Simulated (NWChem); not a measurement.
**Run report: BH2Cl, single-point calculation**

BH2Cl, computed with PBE/jun-cc-pV(D+d)Z, RKS, dispersion D3(0) (NWChem 7.3.0).

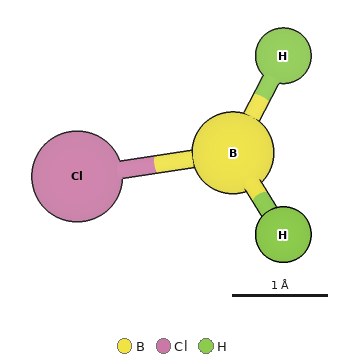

**Figure 1.** The structure (ball-and-stick view, seen at a tilt). Bond lengths as drawn: B–Cl 1.73 Å and B–H 1.19 Å.

## The input
```
start m1
title "BClH2 energy"
memory stack 880 mb heap 220 mb global 1100 mb

geometry units angstroms noautosym nocenter noautoz
B        1.195610       3.730910       1.161440
Cl       0.175150       3.756260       2.562060
H        1.097190       4.622690       0.379380
H        1.954680       2.822850       1.036630
end

basis "ao basis" spherical bse
B library "jun-cc-pV(D+d)Z"
Cl library "jun-cc-pV(D+d)Z"
H library "jun-cc-pV(D+d)Z"
end

dft
xc xpbe96 cpbe96
disp vdw 3
grid fine
convergence energy 1e-08
iterations 100
mulliken
print low
end

task dft
```

Hardware: 1 thread of Intel Xeon (Granite Rapids), 16 GiB of memory available, shared host.

Launch command:
```bash
nwchem m1.nw > m1.out
```

## Output
```
Northwest Computational Chemistry Package (NWChem) 7.3.0
             --------------------------------------------------------

           Job information
           ---------------

    nwchem branch   = 7.3.0
    use scalapack   = T
    input           = m1.nw
    prefix          = m1.
    data base       = ./m1.db
    status          = startup
    nproc           =        1

           Memory information
           ------------------

    heap     =     28835838 doubles =      220.0 Mbytes
    stack    =    115343355 doubles =      880.0 Mbytes
    global   =    144179200 doubles =     1100.0 Mbytes (distinct from heap & stack)
    total    =    288358393 doubles =     2200.0 Mbytes
    verify   = yes
    hardfail = no

           Directory information
           ---------------------

  0 permanent = .
  0 scratch   = .

                                NWChem Input Module
                                -------------------

                                   BClH2 energy
                                   ------------

 Scaling coordinates for geometry "geometry" by  1.889725989
 (inverse scale =  0.529177249)

                             Geometry "geometry" -> ""
                             -------------------------

 Output coordinates in angstroms (scale by  1.889725989 to convert to a.u.)

  No.       Tag          Charge          X              Y              Z
 ---- ---------------- ---------- -------------- -------------- --------------
    1 B                    5.0000     1.19561000     3.73091000     1.16144000
    2 Cl                  17.0000     0.17515000     3.75626000     2.56206000
    3 H                    1.0000     1.09719000     4.62269000     0.37938000
    4 H                    1.0000     1.95468000     2.82285000     1.03663000

      Atomic Mass
      -----------

      B                 11.009310
      Cl                34.968850
      H                  1.007825

 Effective nuclear repulsion energy (a.u.)      37.7831055166

            Nuclear Dipole moment (a.u.)
            ----------------------------
        X                 Y               Z
 ---------------- ---------------- ----------------
    22.6908281161   169.9931547890    95.9569408851

            XYZ format geometry
            -------------------
     4
 geometry
 B                     1.19561000     3.73091000     1.16144000
 Cl                    0.17515000     3.75626000     2.56206000
 H                     1.09719000     4.62269000     0.37938000
 H                     1.95468000     2.82285000     1.03663000

 ==============================================================================
                                internuclear distances
 ------------------------------------------------------------------------------
       center one      |      center two      | atomic units |  angstroms
 ------------------------------------------------------------------------------
    2 Cl               |   1 B                |     3.27513  |     1.73312
    3 H                |   1 B                |     2.24915  |     1.19020
    4 H                |   1 B                |     2.24896  |     1.19010
 ------------------------------------------------------------------------------
                         number of included internuclear distances:          3
 ==============================================================================

 ==============================================================================
                                 internuclear angles
 ------------------------------------------------------------------------------
        center 1       |       center 2       |       center 3       |  degrees
 ------------------------------------------------------------------------------
    2 Cl               |   1 B                |   3 H                |   118.12
    2 Cl               |   1 B                |   4 H                |   118.13
    3 H                |   1 B                |   4 H                |   123.75
 ------------------------------------------------------------------------------
                            number of included internuclear angles:          3
 ==============================================================================

                      Basis "ao basis" -> "" (spherical)
                      -----
  [basis functions not shown]

 Summary of "ao basis" -> "" (spherical)
 ------------------------------------------------------------------------------
       Tag                 Description            Shells   Functions and Types
 ---------------- ------------------------------  ------  ---------------------
 B                      jun-cc-pV(D+d)Z              8       18   4s3p1d
 Cl                     jun-cc-pV(D+d)Z             11       27   5s4p2d
 H                      jun-cc-pV(D+d)Z              3        5   2s1p

  pbe96 is a nonlocal functional; adding pw91lda local functional.

                                 NWChem DFT Module
                                 -----------------

                                   BClH2 energy

  Caching 1-el integrals
   Time after variat. SCF:      0.4

     ---------------------------------------------
      Total Density - Mulliken Population Analysis
     ---------------------------------------------

    Atom       Charge   Shell Charges
 -----------   ------   -------------------------------------------------------
    1 B    5     4.73   2.00  0.68  0.47  0.02  1.12  0.35  0.01  0.08
    2 Cl  17    17.18   2.00  2.01  0.95  0.92  0.00  6.00  3.14  2.11  0.02  0.00  0.02
    3 H    1     1.04   0.73  0.30  0.01
    4 H    1     1.04   0.73  0.30  0.01
   Time prior to 1st pass:      0.4

           Memory utilization after 1st SCF pass:
           Heap Space remaining (MW):        0.00                 319
          Stack Space remaining (MW):      115.34           115342908

   convergence    iter        energy       DeltaE   RMS-Dens  Diis-err    time
 ---------------- ----- ----------------- --------- --------- ---------  ------
 d= 0,ls=0.0,diis     1   -485.9990692688 -5.24D+02  1.47D-02  2.55D-01     1.0
 d= 0,ls=0.0,diis     2   -485.9607868845  3.83D-02  1.10D-02  4.38D-01     1.6
 d= 0,ls=0.0,diis     3   -486.0259068140 -6.51D-02  3.06D-03  3.58D-02     2.2
 d= 0,ls=0.0,diis     4   -486.0312826452 -5.38D-03  6.97D-04  1.81D-03     2.8
 d= 0,ls=0.0,diis     5   -486.0315684588 -2.86D-04  9.02D-05  5.46D-05     3.4
  Resetting Diis
 d= 0,ls=0.0,diis     6   -486.0315747984 -6.34D-06  2.09D-05  4.10D-06     4.0
 d= 0,ls=0.0,diis     7   -486.0315753466 -5.48D-07  1.06D-05  4.36D-08     4.6
 d= 0,ls=0.0,diis     8   -486.0315753316  1.50D-08  5.65D-06  1.45D-07     5.2
 d= 0,ls=0.0,diis     9   -486.0315753561 -2.45D-08  6.86D-07  9.05D-10     5.8
 d= 0,ls=0.0,diis    10   -486.0315753563 -1.55D-10  1.45D-07  9.98D-11     6.4

         Total DFT energy =     -486.031575356287
      One electron energy =     -744.247601573692
           Coulomb energy =      253.219833876313
    Exchange-Corr. energy =      -32.786454817545
 Nuclear repulsion energy =       37.783105516625

    Dispersion correction =       -0.000458357988

 Numeric. integr. density =       24.000000175070

     Total iterative time =      6.0s

     ---------------------------------------------
      Total Density - Mulliken Population Analysis
     ---------------------------------------------

    Atom       Charge   Shell Charges
 -----------   ------   -------------------------------------------------------
    1 B    5     5.08   2.02  0.64  0.43  0.03  1.49  0.37  0.01  0.09
    2 Cl  17    16.97   2.00  2.04  0.97  0.89  0.00  6.01  3.10  1.89  0.05  0.00  0.03
    3 H    1     0.97   0.75  0.22  0.01
    4 H    1     0.97   0.75  0.22  0.01

     -------------------------------------------
      Total Density - Lowdin Population Analysis
     -------------------------------------------

    Atom       Charge   Shell Charges
 -----------   ------   -------------------------------------------------------
    1 B    5     5.22   1.89  0.56  0.34  0.08  1.35  0.68  0.05  0.27
    2 Cl  17    16.82   2.00  1.78  1.00  0.75  0.17  5.97  2.90  1.96  0.26  0.00  0.04
    3 H    1     0.98   0.62  0.32  0.05
    4 H    1     0.98   0.62  0.32  0.05

 Task  times  cpu:        6.4s     wall:        6.4s
 Total times  cpu:        6.4s     wall:        6.4s
```

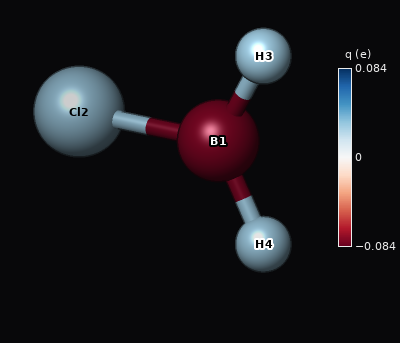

**Figure 2.** Mulliken charges, as the colour of each atom (ball-and-stick view, seen at a tilt; atoms are numbered from 1 in the order of the input). By element: B −0.08, Cl +0.03 and H +0.03 e.

## Key numbers

| quantity | value |
| --- | --- |
| outcome | converged |
| total energy | −486.031575 hartree |
| dispersion energy | −0.000458 hartree |
| wall time | 7.2 s |
| peak memory | 0.11 GiB |
